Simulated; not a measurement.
## Electronic structure of CHFSiSn in real space

| atom | x (Å) | y (Å) | z (Å) |
| --- | --- | --- | --- |
| C | 0.5365 | -0.3133 | -0.3862 |
| F | -1.3365 | 1.4223 | -0.6949 |
| Si | -0.8651 | -0.1164 | -1.5056 |
| Sn | 0.4250 | 1.3368 | 0.8479 |
| H | 1.2645 | -1.1331 | -0.3838 |

Geometry: B3LYP-D3(BJ)/def2-SVP; core potentials replace the inner electrons of Sn.

Computed with an electronic-structure code, isolated molecule in a Gaussian basis; Kohn-Sham density functional theory, functional PBE0.

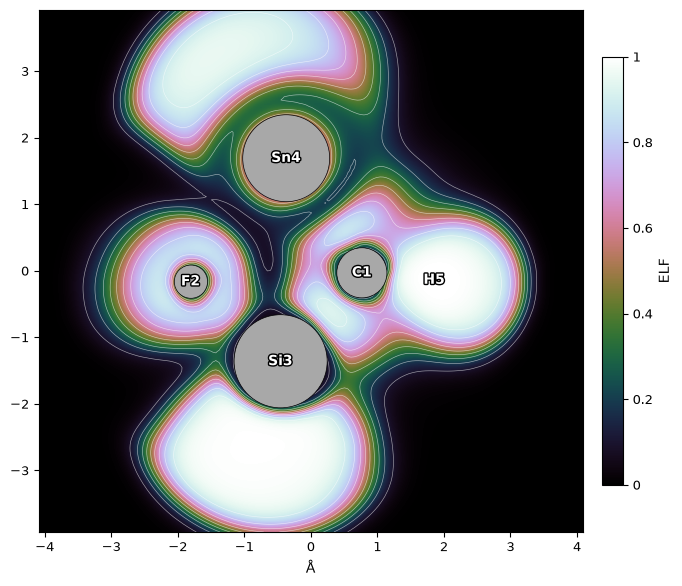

Figure 1. Electron localisation function on the molecular plane. Grey discs cover the atomic cores.

Q: What does the map show?

A: Atoms in the plane: C, F, Si, Sn and H. Si–F (1.80 Å): the ELF peaks at about 0.85 in the valence shell of F, 0.6 Å from its nucleus, and is about 0.50 at the midpoint. C–Si (1.80 Å): the ELF peaks at about 0.90 between the atoms, as expected for localised, covalent bonding. C–Sn (2.06 Å): the ELF peaks at about 0.85 in the valence shell of C, 0.7 Å from its nucleus, and drops to about 0.20 between the two atoms. Sn–F (2.34 Å): the ELF is about 0.10 at the midpoint. C–H (1.10 Å): the ELF climbs to about 1 towards the hydrogen, as it does in any bond to H; an ordinary covalent bond to hydrogen. The ELF also peaks beside Si3 and F2, away from the bonds: lone-pair regions.

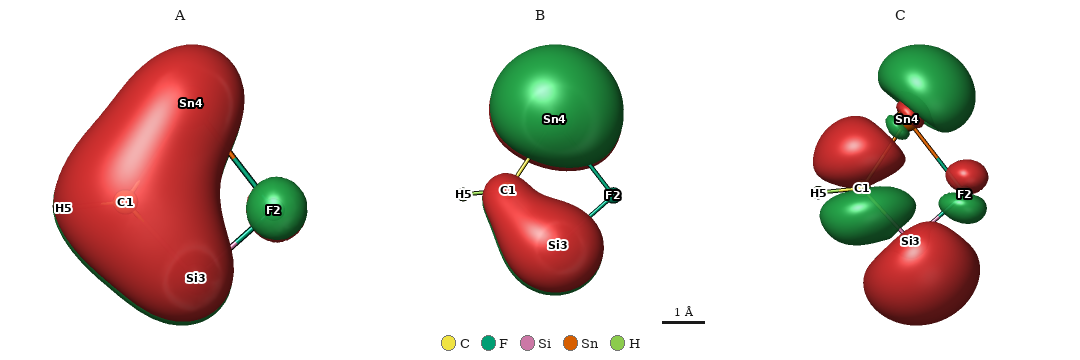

Figure 2. Three frontier orbitals at ±0.08 Å⁻³ᐟ² (green and red are the two phases), in no order.

Q: Order the three orbitals by energy and name them.

A: A is the HOMO−1 (−6.63 eV). By Hirshfeld shares it lies mainly on C1 (about 45 %), Sn4 (about 25 %) and Si3 (about 20 %); it changes sign across the molecular plane (π type); π-bonding across C1–Si3 and C1–Sn4. C is the HOMO (−6.05 eV). Its weight (Hirshfeld) is mainly on Si3 (about 50 %), C1 (about 25 %) and Sn4 (about 20 %); it is symmetric in the molecular plane (an in-plane orbital: σ, lone-pair or in-plane π type). B is the LUMO (−2.59 eV). Its weight (Hirshfeld) is mainly on Sn4 (about 65 %), Si3 (about 25 %) and C1 (about 5 %); it changes sign across the molecular plane (π type).

Q: What is the HOMO–LUMO gap?

A: 3.46 eV between the orbital energies.

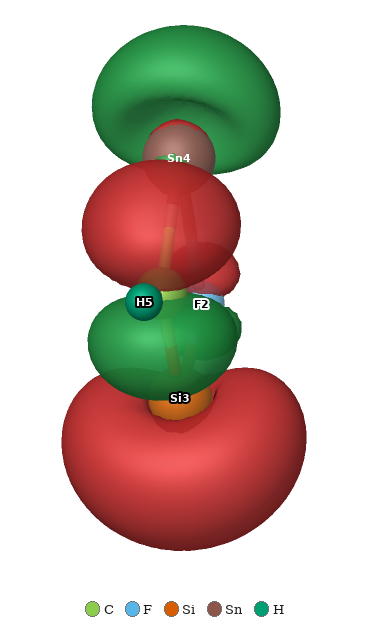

Figure 3. The HOMO at ±0.1 Å⁻³ᐟ² (green and red are the two phases), seen at an oblique angle.

Q: Where does this orbital lie, and at what energy?

A: By Hirshfeld shares it lies mainly on Si3 (about 50 %), C1 (about 25 %) and Sn4 (about 20 %); it is symmetric in the molecular plane (an in-plane orbital: σ, lone-pair or in-plane π type). Its energy is −6.05 eV.

Cost: the run behind this (5 atoms in its input) took 11 s (wall time) on one thread of Arm Neoverse V1. Command: `dft run input.yaml --threads 1 --pin off --max-ram 2610MiB --events-out events.jsonl --progress --plain --runs-dir runs`. The host was shared, so the time is rough. The program was a development build.
